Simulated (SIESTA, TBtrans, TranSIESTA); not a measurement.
# Ni(111) with the stacking steps - -: electron transport, part 2 of 5

A study of how the conductance of Ni(111) with the stacking steps - - changes with the level of theory. The current runs along the third cell vector; the first and last atoms are layers of the leads.

SIESTA 5.4.2, TranSIESTA 5.4.2 and TBtrans 5.4.2; PBE, numerical atomic orbitals (DZP), PseudoDojo norm-conserving files converted to PSML; other levels are named step by step (the session's first sound run).

So far. Step 2 (One principal layer of the lead): SIESTA lists orbital radii in bohr. The longest on the lead's atoms, 6.17 bohr, is 3.26 Å, so two such orbitals overlap up to 6.53 Å; the nearest atoms of layers two apart are 14.30 Å apart. The projectors of the pseudopotentials let the Hamiltonian reach a little farther than the overlap.

### Step 3. The junction at zero bias, case PBE, DZP

This step: PBE, numerical atomic orbitals (DZP), PseudoDojo norm-conserving files converted to PSML; open system by non-equilibrium Green functions (TranSIESTA 5.4.2).

The scattering region is made self-consistent with the leads attached; the density comes from a contour in the complex plane, and the charge is free to flow in or out.

Input file DEV.fdf:

```
SystemLabel DEV
NumberOfAtoms 22
NumberOfSpecies 1
%block ChemicalSpeciesLabel
  1 28 Ni
%endblock ChemicalSpeciesLabel
LatticeConstant 1.0 Ang
%block LatticeVectors
  2.489016 0.000000 0.000000
  1.244508 2.155551 0.000000
  0.000000 0.000000 44.710005
%endblock LatticeVectors
AtomicCoordinatesFormat Ang
%block AtomicCoordinatesAndAtomicSpecies
  0.000000 0.000000 1.016136 1
  1.244508 0.718517 3.048409 1
  2.489016 1.437034 5.080682 1
  0.000000 0.000000 7.112955 1
  1.244508 0.718517 9.145228 1
  2.489016 1.437034 11.177501 1
  0.000000 0.000000 13.209774 1
  1.244508 0.718517 15.242047 1
  2.489016 1.437034 17.274320 1
  1.244508 0.718517 19.306593 1
  0.000000 0.000000 21.338866 1
  1.244508 0.718517 23.371139 1
  2.489016 1.437034 25.403412 1
  0.000000 0.000000 27.435685 1
  1.244508 0.718517 29.467958 1
  2.489016 1.437034 31.500231 1
  0.000000 0.000000 33.532504 1
  1.244508 0.718517 35.564777 1
  2.489016 1.437034 37.597050 1
  0.000000 0.000000 39.629322 1
  1.244508 0.718517 41.661595 1
  2.489016 1.437034 43.693868 1
%endblock AtomicCoordinatesAndAtomicSpecies
%block DM.InitSpin
  1 0.70
  2 0.70
  3 0.70
  4 0.70
  5 0.70
  6 0.70
  7 0.70
  8 0.70
  9 0.70
  10 0.70
  11 0.70
  12 0.70
  13 0.70
  14 0.70
  15 0.70
  16 0.70
  17 0.70
  18 0.70
  19 0.70
  20 0.70
  21 0.70
  22 0.70
%endblock DM.InitSpin
XC.Functional GGA
XC.Authors PBE
PAO.BasisSize DZP
PAO.EnergyShift 0.01 Ry
PAO.SplitNorm 0.15
Mesh.Cutoff 300 Ry
ElectronicTemperature 300 K
Spin polarized
MaxSCFIterations 200
SCF.MustConverge true
SCF.DM.Tolerance 0.002
SCF.H.Tolerance 0.03 eV
TS.SCF.DM.Tolerance 0.0001
TS.SCF.H.Tolerance 2.205e-04 Ry
SCF.Mixer.Method Pulay
SCF.Mixer.Weight 0.05
SCF.Mixer.History 10
WriteMullikenPop 1
%block kgrid.MonkhorstPack
  10 0 0 0.0
  0 10 0 0.0
  0 0 2 0.0
%endblock kgrid.MonkhorstPack
%block TS.Elecs
  Left
  Right
%endblock TS.Elecs
%block TS.Elec.Left
  HS ELEC.TSHS
  DM-init bulk
  chemical-potential Left
  semi-inf-direction -A3
  electrode-position 1
  bulk true
  Eta 0.0001 eV
  Out-of-core true
  tbt.Out-of-core false
%endblock TS.Elec.Left
%block TS.Elec.Right
  HS ELEC.TSHS
  DM-init bulk
  chemical-potential Right
  semi-inf-direction +A3
  electrode-position end -1
  bulk true
  Eta 0.0001 eV
  Out-of-core true
  tbt.Out-of-core false
%endblock TS.Elec.Right
%block TS.ChemPots
  Left
  Right
%endblock TS.ChemPots
%block TS.ChemPot.Left
  mu V/2
  contour.eq
    begin
      C-Left
      T-Left
    end
%endblock TS.ChemPot.Left
%block TS.Contour.C-Left
  part circle
  from -130.0 eV + V/2 to -10 kT + V/2
  points 40
  method g-legendre
%endblock TS.Contour.C-Left
%block TS.Contour.T-Left
  part tail
  from prev to inf
  points 10
  method g-fermi
%endblock TS.Contour.T-Left
%block TS.ChemPot.Right
  mu -V/2
  contour.eq
    begin
      C-Right
      T-Right
    end
%endblock TS.ChemPot.Right
%block TS.Contour.C-Right
  part circle
  from -130.0 eV - V/2 to -10 kT - V/2
  points 40
  method g-legendre
%endblock TS.Contour.C-Right
%block TS.Contour.T-Right
  part tail
  from prev to inf
  points 10
  method g-fermi
%endblock TS.Contour.T-Right
TS.Elecs.Neglect.Principal true
TS.Contours.Eq.Pole 2.5 eV
%block TS.Contours.nEq
  neq
%endblock TS.Contours.nEq
%block TS.Contour.nEq.neq
  part line
  from -|V|/2 - 5 kT to |V|/2 + 5 kT
  delta 0.02 eV
  method mid-rule
%endblock TS.Contour.nEq.neq
Diag.ParallelOverK true
SaveElectrostaticPotential true
DM.UseSaveDM true
SolutionMethod transiesta
TS.Voltage 0 eV
TS.SCF.dQ.Converge false
TS.Contours.nEq.Eta 0.005 eV
```

Run with:

```sh
$ OMP_NUM_THREADS=1 mpirun -n 8 siesta DEV.fdf > dzp.scf0.out
```

Output:

```text
[set-up: chosen lines alone; mixer, timer, moment and ruler lines and repeats of a warning are left out throughout]
                           *  WELCOME TO SIESTA  *
reinit: Reading from file DEV.fdf
reinit: System Label: DEV
Semicore shell(s) with  8 electrons included in the valence for Ni
# WARNING: This information might be incomplete!
siesta: System type = bulk
initatomlists: Number of atoms, orbitals, and projectors:     22   418   396
redata: Spin configuration                          = collinear
redata: Mesh Cutoff                                 =   300.0000 Ry
redata: Max. number of SCF Iter                     =      200
Total number of electrons:   396.000000
siesta: k-grid: Number of k-points = 116
Electrode: Left has very few k-points in the semi-infinite direction, at least 20 is recommended.
ts: Voltage                                         =    0.0000 Volts
ts: Electronic temperature                          =  300.000000 K
ts: Solution method                                 =    BTD
ts:           >> Electrodes <<
ts: >> Left
ts:   Semi-infinite direction for electrode         = negative wrt. E3
ts:   Chemical shift                                =    0.000000 eV
ts:   Electronic temperature                        =  300.000000 K
ts:   Bulk H, S in electrode region                 =    T
ts: >> Right
ts:   Semi-infinite direction for electrode         = positive wrt. E3
ts:   Chemical shift                                =    0.000000 eV
ts:   Electronic temperature                        =  300.000000 K
ts:   Bulk H, S in electrode region                 =    T
ts:            >> Residual contour <<
ts:    Number of poles                              =   16
ts:          >> Equilibrium contour <<
 Left principal cell is perfect!
 Right principal cell is perfect!
Attempting to read DM, EDM from TSDE file... Failed...
Attempting to read DM from file... Failed...
transiesta: Initialization run using siesta
InitMesh: MESH = 24 x 24 x 480 = 276480
InitMesh: Mesh cutoff (required, used) =   300.000   318.548 Ry
[...]
iscf     Eharris(eV)        E_KS(eV)     FreeEng(eV)     dDmax    Ef(eV) dHmax(eV)
   scf:    1  -100189.867402  -100338.239870  -100338.317698  0.757881 -0.933977 30.316383
   scf:    2   -95686.098929   -98811.982016   -98812.062528  0.150658 -1.837205926.956184
   scf:    3   -95865.013594   -99583.309798   -99583.385181  0.235671 -1.287265668.566369
   scf:    4   -99743.257210   -99678.150496   -99678.218823  0.046150 -1.205926596.030122
   scf:    5  -100309.584433  -100134.104849  -100134.174659  0.226285 -2.640129365.569091
   scf:    6  -100090.009352  -100222.227216  -100222.306385  0.199607 -4.138128227.893169
   scf:    7  -100224.562348  -100248.052025  -100248.134985  0.032021 -4.276635192.016011
   scf:    8  -100348.964189  -100302.105283  -100302.192152  0.029010 -4.312338164.427867
   scf:    9  -100359.201475  -100332.343472  -100332.432106  0.018101 -4.360873150.252742
   scf:   10  -100403.427116  -100370.877842  -100370.968088  0.018057 -4.347288115.679705
   scf:   11  -100433.341202  -100409.297186  -100409.389382  0.023398 -4.327379 47.762265
   scf:   12  -100385.621819  -100413.321648  -100413.414993  0.037500 -4.318804 51.541606
[... 105 further cycles ...]
ts-scf:   43  -117587.743473  -117587.735915  -117587.735915  0.000126 -4.293777  0.023298
ts-q:         D        E1        C1        E2        C2         dQ    Qup-Qdn
ts-q:   179.897   107.898     0.103   107.898     0.102  0.390E-05  0.153E+02
ts-scf:   44  -117587.729331  -117587.732662  -117587.732662  0.000518 -4.293777  0.007992
ts-q:   179.897   107.898     0.103   107.898     0.102 -0.876E-04  0.153E+02
ts-scf:   45  -117587.723637  -117587.728180  -117587.728180  0.001101 -4.293777  0.009991
ts-q:   179.897   107.898     0.103   107.898     0.102  0.182E-04  0.153E+02
ts-scf:   46  -117587.743144  -117587.735623  -117587.735623  0.000777 -4.293777  0.012602
ts-q:   179.897   107.898     0.103   107.898     0.102  0.946E-04  0.153E+02
ts-scf:   47  -117587.738697  -117587.737132  -117587.737132  0.000351 -4.293777  0.020165
ts-q:   179.897   107.898     0.103   107.898     0.102 -0.209E-03  0.153E+02
ts-scf:   48  -117587.713262  -117587.725309  -117587.725309  0.000882 -4.293777  0.024198
ts-q:   179.897   107.898     0.103   107.898     0.102  0.832E-04  0.153E+02
ts-scf:   49  -117587.726791  -117587.725946  -117587.725946  0.000424 -4.293777  0.020294
ts-q:   179.897   107.898     0.103   107.898     0.102  0.640E-04  0.153E+02
ts-scf:   50  -117587.727554  -117587.726755  -117587.726755  0.000796 -4.293777  0.016573
ts-q:   179.897   107.898     0.103   107.898     0.102 -0.593E-04  0.153E+02
ts-scf:   51  -117587.725001  -117587.725923  -117587.725923  0.000415 -4.293777  0.003566
ts-q:   179.897   107.898     0.103   107.898     0.102 -0.829E-04  0.153E+02
ts-scf:   52  -117587.719846  -117587.722893  -117587.722893  0.000463 -4.293777  0.002273
ts-q:   179.897   107.898     0.103   107.898     0.102 -0.828E-04  0.153E+02
ts-scf:   53  -117587.722581  -117587.722737  -117587.722737  0.000119 -4.293777  0.001380
ts-q:   179.897   107.898     0.103   107.898     0.102 -0.783E-04  0.153E+02
ts-scf:   54  -117587.723329  -117587.723031  -117587.723031  0.000042 -4.293777  0.000687
SCF Convergence by DM+H criterion
max |DM_out - DM_in|         :     0.0000423617
max |H_out - H_in|      (eV) :     0.0006870560
     Q(TS) - Q(dev)          :    -0.0000783429
SCF cycle converged after 54 iterations
[...]
siesta: E_KS(eV) =          -100419.6989
[...]
Max    0.155239    constrained
[...]
Max    0.018030    constrained
[...]
transiesta: Charge distribution, target =    396.00000
Total charge                  [Q]  :    205.63628    190.36364    395.99992
Device                        [D]  :     93.40238     86.49465
Left                          [E1] :    56.03002     51.86796
Left                 / device [C1] :     0.05862      0.04419
Right                         [E2] :    56.03002     51.86796
Right                / device [C2] :     0.05768      0.04444
Other                         [O]  :      0.05757      0.04445
Excess charge                [dQ]  : -7.83429E-05
[...]
siesta: Final energy (eV):
siesta:  Band Struct. =  -15163.175651
siesta:       Kinetic =   47441.047567
siesta:       Hartree =   27726.397210
siesta:         Edftu =       0.000000
siesta:       Eso     =       0.000000
siesta:    Ext. field =       0.000000
siesta:         Exch. =  -12173.118595
siesta:         Corr. =    -662.317643
siesta:     Bulk bias =       0.000000
siesta:   Exch.-corr. =  -12835.436237
siesta:  Ion-electron = -104757.041940
siesta:       Ion-ion =  -57994.665480
siesta:       Ekinion =       0.000000
siesta: D3 dispersion =       0.000000
siesta:         Total = -100419.698880
ts:         E-dN  =       0.000000
ts:     Band Stru =   -6884.417034
ts:       Kinetic =   21567.250195
ts:      Ion-elec =  -96051.268719
ts:         Total = -117587.723031
siesta:         Fermi =      -4.293777
siesta: Atomic forces (eV/Ang):
siesta:      1    0.000000   -0.000000    0.000099
siesta:      2   -0.000000   -0.000000    0.011028
siesta:      3   -0.000000   -0.000000    0.000525
siesta:      4    0.000001    0.000000   -0.009817
siesta:      5    0.000002    0.000001    0.006012
siesta:      6    0.000007    0.000004    0.155239
siesta:      7   -0.000020   -0.000012   -0.000971
siesta:      8   -0.000019   -0.000011    0.018030
siesta:      9   -0.000098   -0.000057    0.012368
siesta:     10   -0.000001   -0.000001   -0.011430
siesta:     11    0.000100    0.000058   -0.013549
siesta:     12    0.000019    0.000011   -0.007207
siesta:     13    0.000017    0.000010   -0.003033
siesta:     14   -0.000011   -0.000006    0.005499
siesta:     15    0.000003    0.000002   -0.010114
siesta:     16   -0.000001   -0.000000   -0.002573
siesta:     17    0.000006    0.000003   -0.139003
siesta:     18   -0.000002   -0.000001   -0.008518
siesta:     19   -0.000001   -0.000000    0.009842
siesta:     20    0.000000    0.000000   -0.000547
siesta:     21    0.000000    0.000000   -0.011042
siesta:     22   -0.000000   -0.000000   -0.000112
siesta: ----------------------------------------
siesta:    Tot    0.000000   -0.000000    0.000728
[...]
WARNING: BASIS_ENTHALPY and BASIS_HARRIS_ENTHALPY files are deprecated. They will be removed in future releases.
[...]
Mulliken Atomic Populations:
Atom #   charge [q] valence [e]      Sz [e]  Species
     1     0.000006   17.999994    0.695874  Ni
     2    -0.000012   18.000012    0.695841  Ni
     3     0.000006   17.999994    0.695874  Ni
     4     0.000006   17.999994    0.695874  Ni
     5     0.000025   17.999975    0.695808  Ni
     6    -0.000420   18.000420    0.696562  Ni
     7    -0.000172   18.000172    0.696753  Ni
     8    -0.004281   18.004281    0.687876  Ni
     9     0.009268   17.990732    0.694057  Ni
    10    -0.008826   18.008826    0.680815  Ni
    11     0.009292   17.990708    0.694096  Ni
    12    -0.004141   18.004141    0.687898  Ni
    13    -0.000557   18.000557    0.696056  Ni
    14    -0.000080   18.000080    0.694422  Ni
    15    -0.000085   18.000085    0.694502  Ni
    16     0.000094   17.999906    0.695100  Ni
    17    -0.000035   18.000035    0.695935  Ni
    18    -0.000016   18.000016    0.695841  Ni
    19     0.000006   17.999994    0.695874  Ni
    20     0.000006   17.999994    0.695874  Ni
    21    -0.000012   18.000012    0.695840  Ni
    22     0.000006   17.999994    0.695874  Ni
-------------------------------------------
 Total     0.000078               15.272645
[...]
Job completed
Job completed
```

The job ended after 38 min (8 MPI ranks of Arm Neoverse N1, shared host; peak memory 1.7 GiB).

Numbers from this step:

* orbitals: 418
* excess charge of the open region: -7.83e-5 e

Mulliken moment by atom:

```csv
atom,Mulliken moment (μB)
Ni1,0.696
Ni2,0.696
Ni3,0.696
Ni4,0.696
Ni5,0.696
Ni6,0.696
Ni7,0.696
Ni8,0.688
Ni9,0.694
Ni10,0.681
Ni11,0.694
Ni12,0.688
Ni13,0.696
Ni14,0.694
Ni15,0.694
Ni16,0.696
Ni17,0.696
Ni18,0.696
Ni19,0.696
Ni20,0.696
Ni21,0.696
Ni22,0.696
```

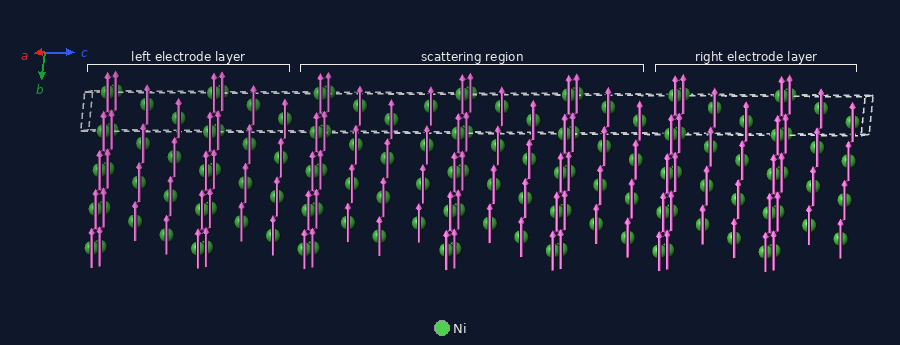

Mulliken moment as arrows, the longest 0.696 μB. Up and down stand for the sign. Arrows give size and sign along the axis of quantisation, drawn up and down the page. 1×4×1 cells are drawn. Some periodic images of atoms are drawn too.

The open region is not held to a fixed charge; it ends 7.8e-5 electron under neutrality, which is small.

[end of part 2 of 5]

[Logs are printed without paths, hosts, clocks, repeated set-up lines and the standing remarks that a program may print on its own settings, such as how far it seeks lower states.]

[Hosts, paths, dates, database ids (printed as entryN), source tags and the programs' standing remarks are cut or masked in the printed files.]

[The hand estimate by Mott's formula is printed only where it lies within 25 % of the full integral.]
